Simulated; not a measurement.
A series of calculations on BH2OClF2

## 1. Relaxation

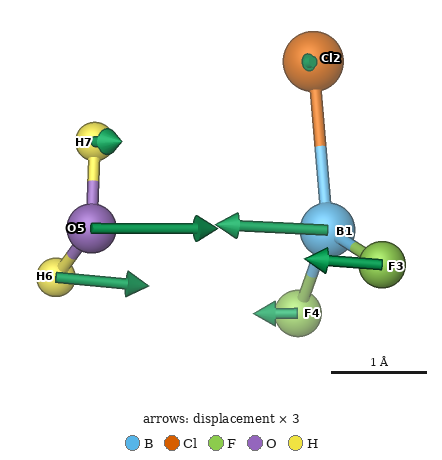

A relaxation of BH2OClF2. The starting structure is drawn; green arrows show the displacements, 3 times their true length. The two geometries are superimposed by the best rigid fit.

The picture is a ball-and-stick view, seen at a tilt.

The run was meant to prepare an end point of a later path (reaction) calculation, from a guessed geometry; whether the relaxed structure still is that end point isn't judged here.

Method: RKS r2SCAN-D4/def2-SVP.

Input file:
```yaml
crystal:
  periodic: [false, false, false]
  atoms:
    - { symbol: B, position_ang: [0.06065, 0.329844, 0.06147] }
    - { symbol: Cl, position_ang: [-0.022533, 0.616503, 1.861619] }
    - { symbol: F, position_ang: [1.197011, 0.495228, -0.564714] }
    - { symbol: F, position_ang: [-1.062447, 0.139531, -0.594596] }
    - { symbol: O, position_ang: [0.175898, -2.222019, 0.530476] }
    - { symbol: H, position_ang: [-0.704866, -2.464798, 0.212249] }
    - { symbol: H, position_ang: [0.005786, -1.923889, 1.454196] }
basis:
  gaussian: { orbitals: def2-SVP }
hamiltonian:
  xc: r2scan
  dispersion: d4
relax:
  f_tol: 0.03
  max_steps: 50
```

Run as
```bash
dft run input.yaml --threads 2 --pin off --max-ram 3072MiB --backend cpu --events-out ev --progress --plain --runs-dir out
```

Question: What happened in the run?

Answer: The energy falls by 0.360 eV in 7 geometry steps. The largest force component goes from 1.1 to 0.01 eV/Å. The atom that moves furthest after the best rigid fit is O5 (0.47 Å). By element the largest moves are O 0.47 Å, B 0.41 Å, H 0.33 Å, F 0.28 Å, Cl 0.06 Å. Near-neighbour distances that change, for instance: B1–O5 2.597 → 1.727 Å, B1–F4 1.315 → 1.354 Å, B1–F3 1.308 → 1.337 Å, O5–H7 0.985 → 0.974 Å. Bond angles that change, for instance: F3–B1–F4 121.4° → 116.9°, Cl2–B1–F3 119.5° → 115.5°, H6–O5–H7 103.1° → 106.6°. Cost: 29 s on 2 threads of Intel(R) Xeon(R) Platinum 8259CL CPU @ 2.50GHz (Skylake/Cascade Lake), with other jobs on the host, peak memory 0.18 GiB.

Limits of the set-up: the start holds two separate molecules, 2.6 Å apart at their closest, whose relative position is a soft coordinate.

## 2. Relaxation

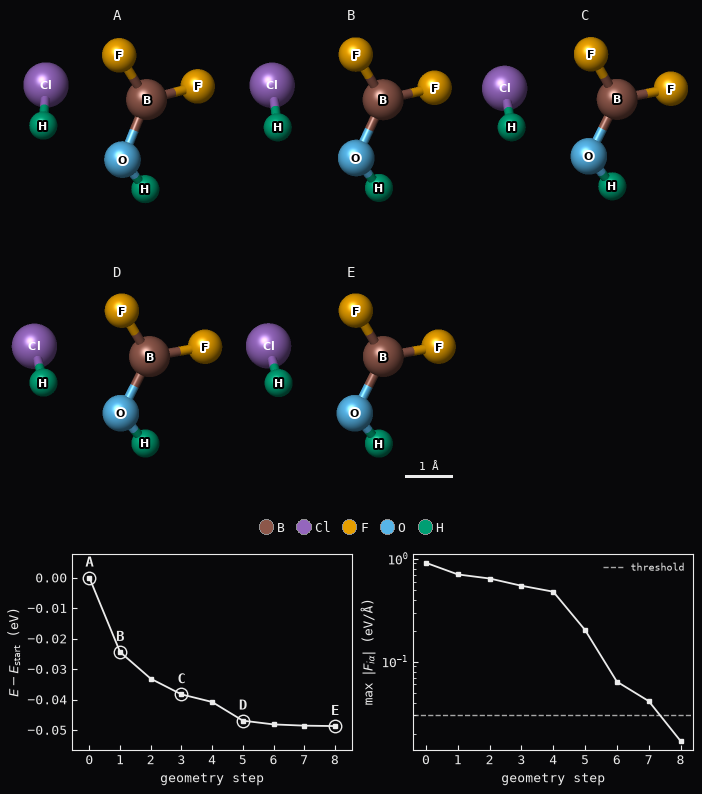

Frames of a relaxation of BH2OClF2, marked on the history of the run. Style: ball-and-stick. Shown at a tilt.

The run was meant to prepare an end point of a later path (reaction) calculation, from a guessed geometry; whether the relaxed structure still is that end point isn't judged here.

Method: RKS r2SCAN-D4/def2-SVP.

Input
```yaml
crystal:
  periodic: [false, false, false]
  atoms:
    - { symbol: B, position_ang: [0.027457, -0.449143, -0.410144] }
    - { symbol: Cl, position_ang: [-0.171419, 0.052127, 2.606971] }
    - { symbol: F, position_ang: [1.141573, 0.252949, -0.445977] }
    - { symbol: F, position_ang: [-1.108632, 0.099314, -0.820607] }
    - { symbol: O, position_ang: [0.103292, -1.768146, -0.006746] }
    - { symbol: H, position_ang: [-0.757664, -2.209954, -0.008598] }
    - { symbol: H, position_ang: [0.414894, -1.006746, 2.0458] }
basis:
  gaussian: { orbitals: def2-SVP }
hamiltonian:
  xc: r2scan
  dispersion: d4
relax:
  f_tol: 0.03
  max_steps: 50
```

Run as
```bash
dft run input.yaml --threads 2 --pin off --max-ram 3072MiB --backend cpu --events-out ev --progress --plain --runs-dir out
```

Describe the path.

Answer. The largest move after the best rigid fit is that of Cl2, 0.26 Å. By element the largest moves are Cl 0.26 Å, F 0.24 Å, O 0.12 Å, B 0.07 Å, H 0.07 Å. Near-neighbour distances that change, for instance: Cl2–H7 1.334 → 1.293 Å, B1–O5 1.381 → 1.356 Å. Over 8 geometry steps the energy falls by 0.049 eV. The largest force component goes from 0.91 to 0.017 eV/Å. The run took 23 s on 2 threads of Intel(R) Xeon(R) Platinum 8259CL CPU @ 2.50GHz (Skylake/Cascade Lake), on a shared host, peak memory 0.18 GiB. From step 0 to 1: Cl2 moves most (0.17 Å), energy −0.024 eV. From step 1 to 3: F4 moves most (0.08 Å), energy −0.014 eV. From step 3 to 5: F4 moves most (0.08 Å), energy −0.009 eV. From step 5 to 8: H7 moves most (0.03 Å), energy −0.002 eV.

| step | E − E(0), eV | largest force component, eV/Å |
| --- | --- | --- |
| 0 | 0.0000 | 0.9117 |
| 1 | -0.0244 | 0.7031 |
| 2 | -0.0332 | 0.6419 |
| 3 | -0.0383 | 0.5459 |
| 4 | -0.0408 | 0.4779 |
| 5 | -0.0469 | 0.2027 |
| 6 | -0.0482 | 0.0638 |
| 7 | -0.0486 | 0.0413 |
| 8 | -0.0487 | 0.0169 |

Limits of the set-up: the start holds two separate molecules, 2.2 Å apart at their closest, whose relative position is a soft coordinate.

## 3. Path

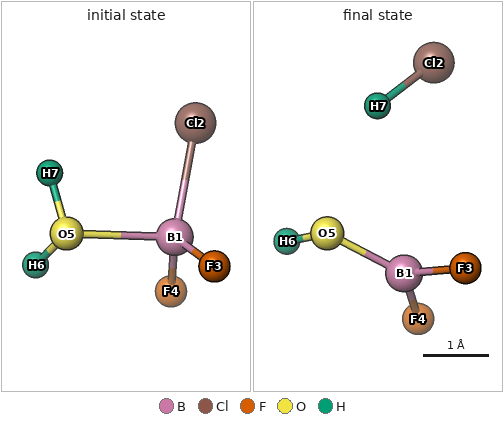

The two relaxed end points of a path for BH$_{2}$OClF$_{2}$. A ball-and-stick model, seen face on.

Theory: RKS r2SCAN-D4/def2-SVP.

Set-up: 9 movable images; climbing image; force threshold 0.05 eV/Å; iteration limit 46.

Start:
```xyz
7

B     0.0457   -0.0647    0.1563
Cl   -0.0760    0.5941    1.8660
F     1.1811    0.2189   -0.4911
F    -1.1000   -0.0093   -0.5624
O     0.1487   -1.7629    0.4522
H    -0.6817   -2.1441    0.1190
H     0.1316   -1.8615    1.4207
```

End:
```xyz
7

B     0.0181   -0.4776   -0.4913
Cl    0.0075    0.0147    2.8031
F     1.1323    0.2227   -0.5348
F    -1.0814    0.0141   -1.0459
O     0.0312   -1.6988    0.0981
H    -0.8344   -2.1290    0.0740
H     0.3762   -0.9756    2.0575
```

Question: What barrier does the band find between them, and by what path?

Answer: The energy climbs by 59.7 kJ/mol to image 3 and then falls by 71.6 kJ/mol, so the end point sits at −11.9 kJ/mol. Breaking: B1–Cl2 (1.84 → 2.22 at the top → 3.33 Å), O5–H7 (0.97 → 1.25 at the top → 2.12 Å). Forming: Cl2–H7 (2.50 → 1.54 at the top → 1.29 Å). The band converged in 16 iterations. The largest component of the band force went from 6.1 to 0.048 eV/Å. The climbing image converged on the top of the path. Its vibrational analysis gives one imaginary mode (889i cm⁻¹), as a transition state must have.

Energies of the converged images:

```csv
image,path (Å),E (kJ/mol)
0,0.00,0.0
1,0.30,6.9
2,0.60,33.4
3,0.89,59.7
4,1.10,44.9
5,1.30,18.3
6,1.51,0.6
7,1.71,-7.5
8,1.92,-10.7
9,2.13,-11.8
10,2.33,-11.9
```

The geometry at the top of the path:

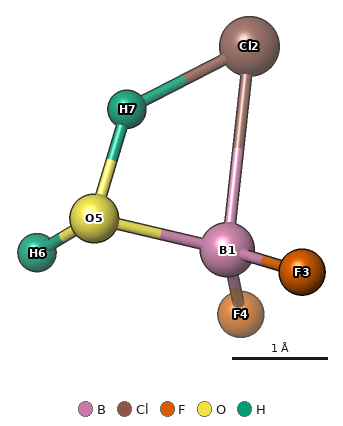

Cost: 5.5 min on 2 threads of Intel(R) Xeon(R) Platinum 8259CL CPU @ 2.50GHz (Skylake/Cascade Lake), with other jobs on the host, peak memory 0.16 GiB.
